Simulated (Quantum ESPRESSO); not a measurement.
# Bands of GeH along high-symmetry lines

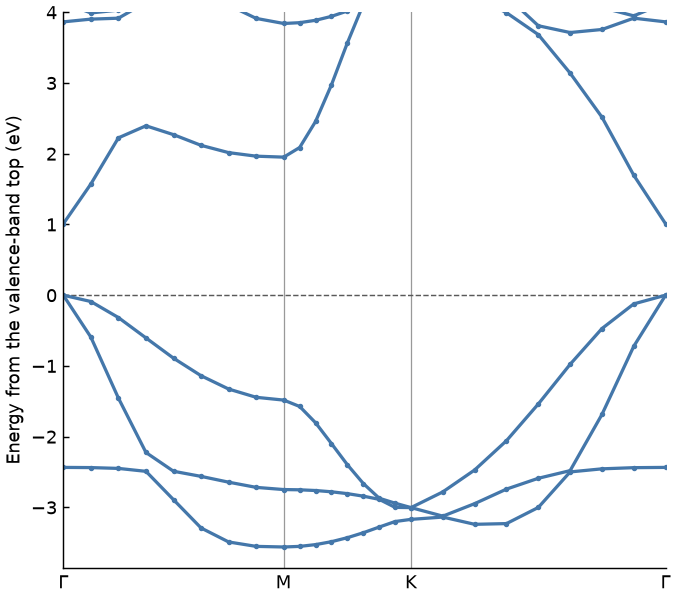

A single layer of GeH with a hexagonal cell, 3.8 Å from its lowest to its highest nuclei, with a = 4.071 Å in the plane. The plot shows bands computed with PBE in Quantum ESPRESSO (a plane-wave cutoff of 1578 eV). Dots are the computed points. Zero is the top of the valence band.

Both band edges lie at Γ on this path. The gap is 1.01 eV and direct on this path, to within 0.01 eV. The top valence bands (3 of them) reach down to −3.6 eV. Gaps from PBE tend to fall short of measured ones, often by a third or more. The run leaves out spin–orbit coupling, which splits some of these bands by up to a few tenths of an eV.

| point | highest filled (eV) | lowest empty (eV) | difference (eV) |
| --- | --- | --- | --- |
| Γ | 0.00 | 1.01 | 1.01 |
| M | −1.48 | 1.95 | 3.43 |
| K | −3.00 | 4.39 | 7.39 |

Some of these levels lie outside the frame of the plot.

Wall times in the study that this comes from, which may hold more runs than are used here (Quantum ESPRESSO's pw.x, PBE, GeH, 4 atoms, cutoff 116 Ry), all on 8 MPI ranks of Arm Neoverse V2, shared host:

| run | k-mesh | wall time |
| --- | --- | --- |
| SCF | 9×9×1 | 34 s |
| bands at fixed density | – | 14 s |

Each time is that of one step. Some steps read the files of earlier runs, which need not all be listed here.

[This study's Quantum ESPRESSO runs used version 7.5.]
